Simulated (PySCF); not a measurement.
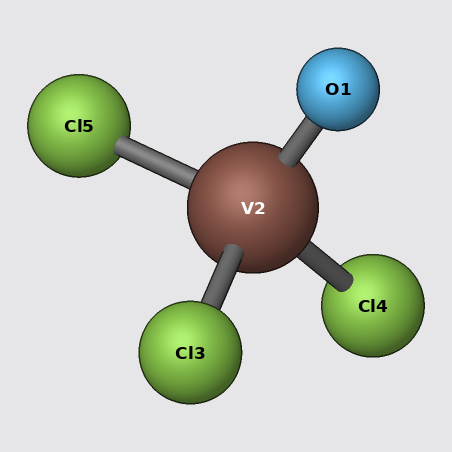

The questions are on ESP-fitted charges. The species is neutral and a spin singlet. Computed geometry: GFN2-xTB optimisation. No frequency run is at hand to confirm it as a minimum. Method: PBE0/pcSseg-1, gas phase (PySCF 2.14.0).

List the ESP-fitted charges.

```json
{"atom": "O1", "value (e)": "−0.17"}
{"atom": "V2", "value (e)": "0.27"}
{"atom": "Cl3", "value (e)": "−0.03"}
{"atom": "Cl4", "value (e)": "−0.03"}
{"atom": "Cl5", "value (e)": "−0.03"}
```

The geometry is semi-empirical. Around V such bond lengths and angles can be off by a tenth of an ångström or more and by several degrees, and values that hang on the shape move with them.

Cost: the PBE0/pcSseg-1 NMR shielding run behind this (5 atoms in its input) needed 19 s on one thread (processor not recorded).
